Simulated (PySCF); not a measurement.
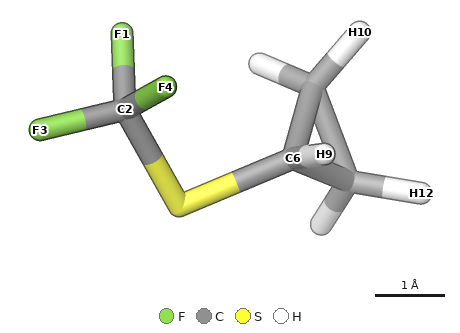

Starting structure of C₄H₅F₃S. The picture is a stick view, seen at a tilt.

The start comes from GFN2-xTB. Its atoms were then displaced at random by about 0.01 Å.

These are results of PBE0-D3(BJ)/def2-SVP geometry optimisation, gas phase (PySCF), not measurements.

```xyz
13

F     1.9716   -1.0186    0.6988
C     2.1591    0.0845   -0.0630
F     3.3669   -0.0138   -0.5768
F     2.1834    1.1407    0.7633
S     0.9251    0.2531   -1.3999
C    -0.5016    0.5555   -0.3310
C    -1.1078   -0.6095    0.3912
C    -1.8004    0.0073   -0.7860
H    -0.4619    1.5288    0.1604
H    -1.5015   -0.4275    1.3940
H    -0.6771   -1.5839    0.2764
H    -2.6860    0.6109   -0.6093
H    -1.8639   -0.5445   -1.7144
```

Q: Where does the relaxation end?

A: Over 5 geometry steps the energy falls by 0.075 eV. The atom that moves furthest after the best rigid fit is H13 (0.10 Å). By element the largest moves are H 0.10 Å, F 0.09 Å, S 0.08 Å, C 0.04 Å. Near-neighbour distances that change, for instance: S5–C6 1.808 → 1.783 Å, C6–C8 1.481 → 1.504 Å, F1–C2 1.354 → 1.333 Å, C7–H11 1.072 → 1.092 Å. Bond angles that change, for instance: C6–C8–H13 120.2° → 117.5°, C8–C6–H9 120.0° → 117.5°, H12–C8–H13 112.0° → 114.6°.

Final geometry:

```xyz
13

F     1.9752   -1.0550    0.6295
C     2.1697    0.0653   -0.0662
F     3.3597   -0.0138   -0.6511
F     2.1973    1.0641    0.8144
S     0.9242    0.3211   -1.3530
C    -0.5005    0.5743   -0.3119
C    -1.1252   -0.5831    0.4147
C    -1.7997   -0.0138   -0.7890
H    -0.5367    1.5594    0.1624
H    -1.5440   -0.3747    1.4027
H    -0.6379   -1.5558    0.3201
H    -2.6963    0.5968   -0.6584
H    -1.7799   -0.6017   -1.7104
```

After the run, drawn alike:

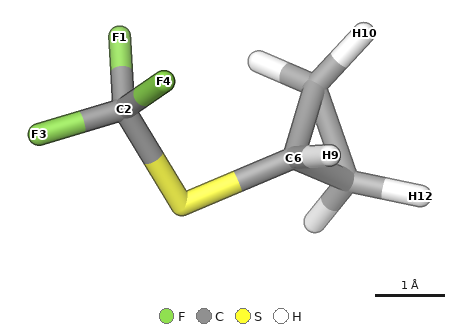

Timing: the PBE0-D3(BJ)/def2-SVP geometry optimisation behind this (13 atoms in its input) needed 56 s on one thread of Intel Xeon Platinum 8488C, with a peak memory of 0.56 GiB. The host was shared, so the time is rough.
